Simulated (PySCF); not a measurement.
# C6H8Si: one change and its effect

System: C6H8Si (phenylsilane).
Method of run 1: GIAO PBE0/STO-3G NMR shielding, non-relativistic, gas phase (PySCF 2.14.0).

The geometry comes from this level: PBE0-D3(BJ)/def2-SVP. Text and figures count atoms from 1; the logs count them from 0 in places.

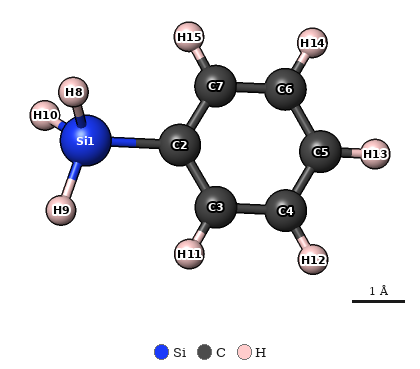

Figure 1. The structure (ball-and-stick view, seen at a tilt; atoms are numbered from 1 in the order of the input). Bond lengths as drawn: C–C 1.39 to 1.40 Å, C–H 1.09 Å, C–Si 1.88 Å and H–Si 1.49 to 1.50 Å.

The input, run 1:
```
{"job": {"kind": "nmr", "xc": "PBE0", "basis": "STO-3G", "pop": true}, "charge": 0, "multiplicity": 1}
Si     2.530349    -0.041866     0.244612
C      0.659683    -0.028276     0.072313
C     -0.058569    -1.218528    -0.112875
C     -1.447402    -1.207490    -0.241915
C     -2.142491    -0.001195    -0.187046
C     -1.444704     1.192781    -0.003126
C     -0.057896     1.177465     0.124999
H      3.173717     0.757193    -0.844122
H      3.021347    -1.450941     0.169473
H      2.950782     0.552377     1.551389
H      0.473376    -2.173222    -0.157462
H     -1.988720    -2.145861    -0.385458
H     -3.230554     0.009938    -0.287692
H     -1.985615     2.141297     0.040266
H      0.471833     2.124406     0.268344
```

The first line tells a small driver script what to run in PySCF; the rest is the geometry in Å.

Hardware: 1 CPU thread, shared host.

Output (run 1):
```
coarse grid: 13104 points
cycle   1  E = -516.4110381829  dE =  8.386e-01  |g| = 2.094e-01  |ddm| = 5.167e+00
cycle   2  E = -516.4166512891  dE = -5.613e-03  |g| = 1.805e-01  |ddm| = 6.029e-01
cycle   3  E = -516.4267035027  dE = -1.005e-02  |g| = 5.872e-02  |ddm| = 3.114e-01
cycle   4  E = -516.4278398838  dE = -1.136e-03  |g| = 1.145e-02  |ddm| = 9.322e-02
cycle   5  E = -516.4278850309  dE = -4.515e-05  |g| = 3.258e-03  |ddm| = 1.926e-02
cycle   6  E = -516.4278883997  dE = -3.369e-06  |g| = 2.336e-04  |ddm| = 4.239e-03
final grid: 122152 points
cycle   7  E = -516.3933802764  dE = -8.012e-06  |g| = 2.550e-03  |ddm| = 1.282e-02
cycle   8  E = -516.3933815521  dE = -1.276e-06  |g| = 1.808e-03  |ddm| = 6.926e-03
cycle   9  E = -516.3933826476  dE = -1.095e-06  |g| = 4.342e-04  |ddm| = 3.000e-03
cycle  10  E = -516.3933827064  dE = -5.881e-08  |g| = 3.697e-05  |ddm| = 5.777e-04
cycle  11  E = -516.3933827067  dE = -2.910e-10  |g| = 2.497e-05  |ddm| = 8.298e-05
converged SCF energy = -516.3933827067

GIAO shielding tensors (ppm)
atom      isotropic    diamagn.    paramagn.     s11        s22        s33       span
  0 Si     580.986     868.853    -287.867    549.494    573.070    620.393     70.899
  1 C      121.612     255.505    -133.893     49.451     79.134    236.251    186.801
  2 C      119.042     255.454    -136.412     35.038    108.481    213.608    178.570
  3 C      124.336     254.369    -130.033     44.070    106.811    222.127    178.057
  4 C      124.172     253.820    -129.648     45.432    104.609    222.476    177.043
  5 C      124.380     254.387    -130.007     44.014    106.819    222.306    178.293
  6 C      119.391     255.471    -136.080     34.814    107.085    216.276    181.462
  7 H       30.158      30.554      -0.396     26.260     27.963     36.251      9.992
  8 H       30.138      30.850      -0.712     25.377     28.865     36.173     10.795
  9 H       30.154      30.532      -0.378     26.216     28.000     36.247     10.031
 10 H       25.534      33.083      -7.549     21.153     25.887     29.562      8.409
 11 H       25.585      30.534      -4.949     21.887     27.137     27.732      5.844
 12 H       25.614      29.719      -4.105     22.005     27.383     27.454      5.448
 13 H       25.585      30.605      -5.020     21.891     27.123     27.741      5.850
 14 H       25.593      32.937      -7.344     21.227     25.913     29.639      8.412
```

Run 2 used a changed input.

The two runs side by side:

| quantity | run 1 | run 2 |
| --- | --- | --- |
| outcome | converged | converged |
| total energy (hartree) | −516.393383 | −522.429279 |
| HOMO (eV) | −5.34 | −7.17 |
| LUMO (eV) | 2.72 | −0.23 |
| dipole moment (D) | 0.11 | 0.90 |
| shielding of Si1 (ppm) | 581.0 | 479.1 |
| shielding of C2 (ppm) | 121.6 | 74.2 |
| shielding of C3 (ppm) | 119.0 | 66.5 |
| shielding of C4 (ppm) | 124.3 | 75.3 |
| shielding of C5 (ppm) | 124.2 | 73.8 |
| shielding of C6 (ppm) | 124.4 | 75.5 |
| shielding of C7 (ppm) | 119.4 | 67.7 |
| SCF iterations | 11 | 12 |
| basis functions | 47 | 83 |
| wall time (shared host) | 4.1 s | 8.1 s |

Which change of the input explains these differences?

The change (lines with − go, lines with + come):
```diff
-"basis": "STO-3G"
+"basis": "6-31G"
```

The total energy of run 2 is 3787.6 kcal/mol lower, which measures the change of settings and not a stability. The HOMO goes from −5.34 to −7.17 eV. The LUMO goes from 2.72 to −0.23 eV. The dipole moment goes from 0.11 to 0.90 D. Of all shieldings, the largest change is that of Si1, by −101.8 ppm. The SCF takes 12 iterations against 11. The basis functions go from 47 to 83.

Output (run 2):
```
coarse grid: 13104 points
cycle   1  E = -522.4707009857  dE =  9.481e-01  |g| = 2.980e-01  |ddm| = 3.718e+00
cycle   2  E = -522.4736658669  dE = -2.965e-03  |g| = 2.846e-01  |ddm| = 7.471e-01
cycle   3  E = -522.4981682476  dE = -2.450e-02  |g| = 2.898e-02  |ddm| = 4.025e-01
cycle   4  E = -522.4981633664  dE =  4.881e-06  |g| = 2.921e-02  |ddm| = 6.403e-02
cycle   5  E = -522.4984157725  dE = -2.524e-04  |g| = 2.373e-03  |ddm| = 3.782e-02
cycle   6  E = -522.4984171821  dE = -1.410e-06  |g| = 1.147e-03  |ddm| = 3.894e-03
final grid: 122152 points
cycle   7  E = -522.4292678487  dE = -1.757e-05  |g| = 5.962e-03  |ddm| = 2.003e-02
cycle   8  E = -522.4292676409  dE =  2.078e-07  |g| = 6.044e-03  |ddm| = 1.455e-02
cycle   9  E = -522.4292785970  dE = -1.096e-05  |g| = 4.524e-04  |ddm| = 7.753e-03
cycle  10  E = -522.4292786489  dE = -5.189e-08  |g| = 1.053e-04  |ddm| = 5.416e-04
cycle  11  E = -522.4292786517  dE = -2.728e-09  |g| = 3.939e-05  |ddm| = 1.613e-04
cycle  12  E = -522.4292786521  dE = -4.010e-10  |g| = 1.432e-05  |ddm| = 5.988e-05
converged SCF energy = -522.4292786521

GIAO shielding tensors (ppm)
atom      isotropic    diamagn.    paramagn.     s11        s22        s33       span
  0 Si     479.147     882.834    -403.688    425.721    481.298    530.422    104.701
  1 C       74.216     262.802    -188.586    -12.574     37.503    197.719    210.293
  2 C       66.514     259.059    -192.545    -37.166     59.060    177.647    214.813
  3 C       75.333     259.560    -184.227    -24.055     60.877    189.177    213.232
  4 C       73.818     259.731    -185.913    -24.787     55.251    190.988    215.775
  5 C       75.452     259.548    -184.096    -24.475     61.214    189.619    214.094
  6 C       67.739     259.219    -191.480    -35.786     56.159    182.842    218.629
  7 H       28.111      29.090      -0.979     24.465     26.438     33.430      8.965
  8 H       28.393      29.316      -0.923     24.301     27.494     33.384      9.083
  9 H       28.115      29.086      -0.971     24.434     26.487     33.424      8.990
 10 H       24.910      31.412      -6.502     20.970     24.523     29.239      8.269
 11 H       25.240      29.432      -4.192     22.362     25.862     27.497      5.135
 12 H       25.240      28.737      -3.497     22.507     25.941     27.274      4.767
 13 H       25.178      29.502      -4.324     22.211     25.852     27.471      5.260
 14 H       24.855      31.261      -6.406     20.761     24.412     29.394      8.633
```
